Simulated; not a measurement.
# H2O2Si···H2: what the fields show

The calculation's input:

```
crystal:
  periodic: [false, false, false]
  atoms:
    - { symbol: Si, position_ang: [-0.121492, -0.27064, -1.078257] }
    - { symbol: H, position_ang: [1.075307, -0.121492, 1.299593] }
    - { symbol: H, position_ang: [1.370358, 0.455088, 1.009547] }
    - { symbol: O, position_ang: [-0.769298, 1.214627, -0.796984] }
    - { symbol: H, position_ang: [-1.47929, 1.307897, -0.176228] }
    - { symbol: O, position_ang: [-1.094026, -1.171996, -0.070312] }
    - { symbol: H, position_ang: [-0.977058, -2.109884, -0.04876] }
basis:
  gaussian: { orbitals: def2-SVP }
hamiltonian:
  xc: hf
relax:
  f_tol: 0.03
  max_steps: 50
output:
  orbitals: {}
```

Command:

```sh
dft run input.yaml --threads 1 --pin off --max-ram 2048MiB --backend cpu --events-out ev --progress --plain --runs-dir out
```

The fields are those of the run's last geometry, not of the input's.

These are results of an electronic-structure code, RHF/def2-SVP, not measurements.

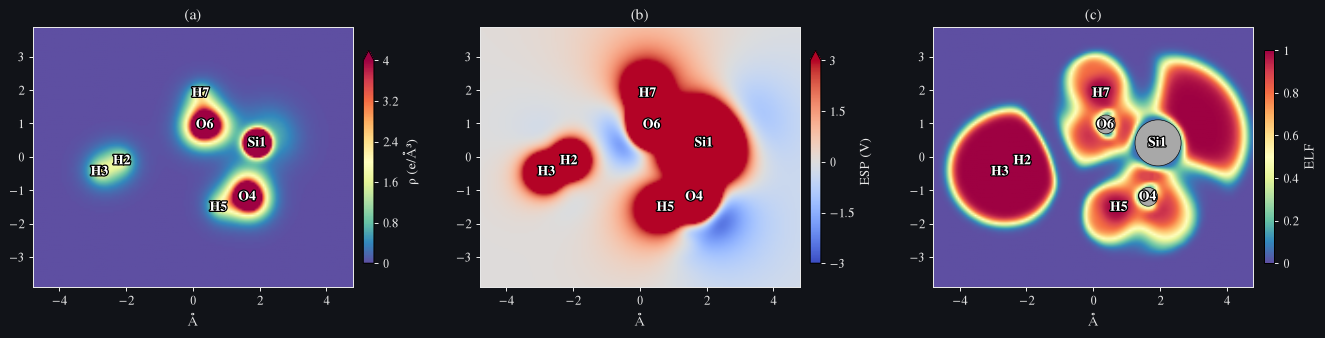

Figure 1. (a) total electron density; (b) molecular electrostatic potential; (c) ELF on the molecular plane. Grey discs cover the atomic cores in the ELF map.

What do the fields say about this system?

Atoms in the plane: Si, H and O. O6···H2 (2.74 Å): the density falls to about 0.04 e/Å³ on the way; the ELF dips to about 0 between them (a weak contact between the two molecules). Si–O (1.64 Å): ρ at the midpoint is about 1.1 e/Å³; the ELF peaks at about 0.90 between the atoms, as expected for a polar covalent bond. H–H (0.75 Å): the density is about 1.7 e/Å³ at the midpoint; the ELF is about 1 at the midpoint. O–H (0.95 Å): the density is about 3.8 e/Å³ at the midpoint; the ELF climbs to about 1 towards the hydrogen, as it does in any bond to H (an ordinary covalent bond to hydrogen). The ELF also peaks beside O4, O6 and Si1, away from the bonds: lone-pair regions. Outside the dense part of the complex the potential is most negative (−2.4 V) near O4.

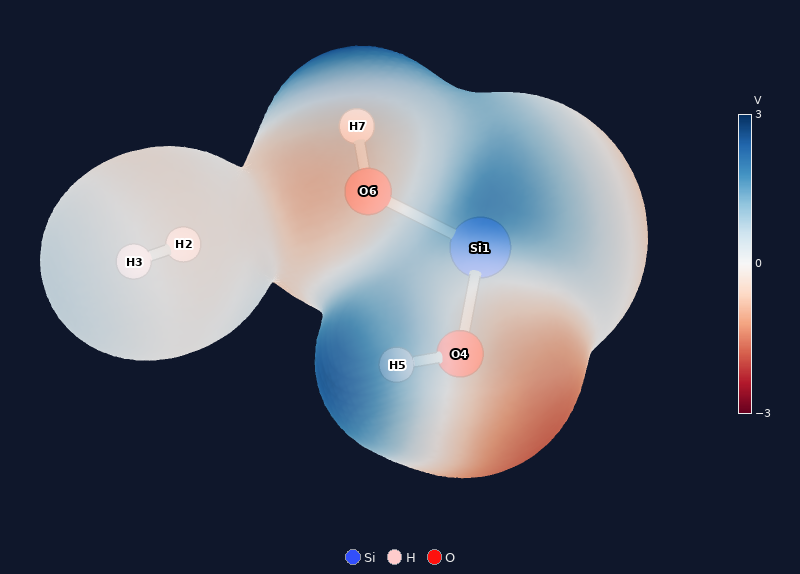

Figure 2. The electrostatic potential painted on the density surface at 0.002 e/bohr³, seen at a tilt; the colour scale runs from red (negative) to blue (positive).

Which sites attract a positive test charge, and which a negative one?

A positive charge is drawn to the negative regions and a negative charge to the positive ones. The most negative region (about −1.7 V) lies over O4, the most positive (about +2.8 V) over H7. O4 is a likely acceptor of a hydrogen bond.

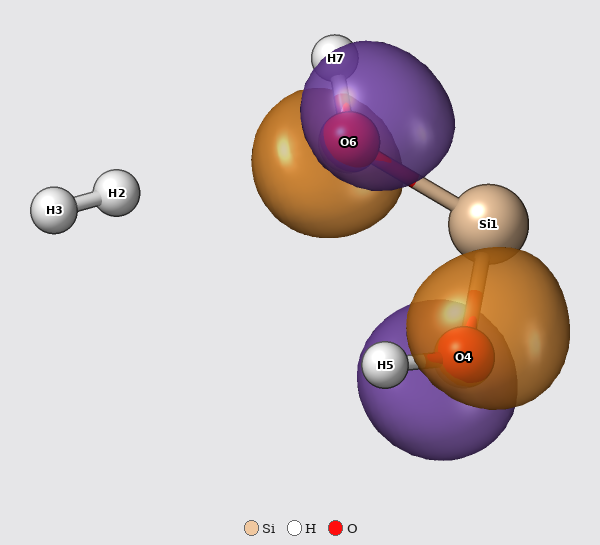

Figure 3. The HOMO−1 at ±0.15 Å⁻³ᐟ² (orange and purple are the two phases), seen at a tilt.

Where does this orbital lie, and at what energy?

Its weight (Hirshfeld) is mainly on O4 (about 50 %) and O6 (about 35 %); largely a combination of lone pairs on O4 and O6. Its energy is −13.83 eV.

The run behind this (7 atoms in its input) needed 14 s on one thread of Arm Neoverse V2, with a peak memory of 0.11 GiB. The host was shared, and the program was a development build.
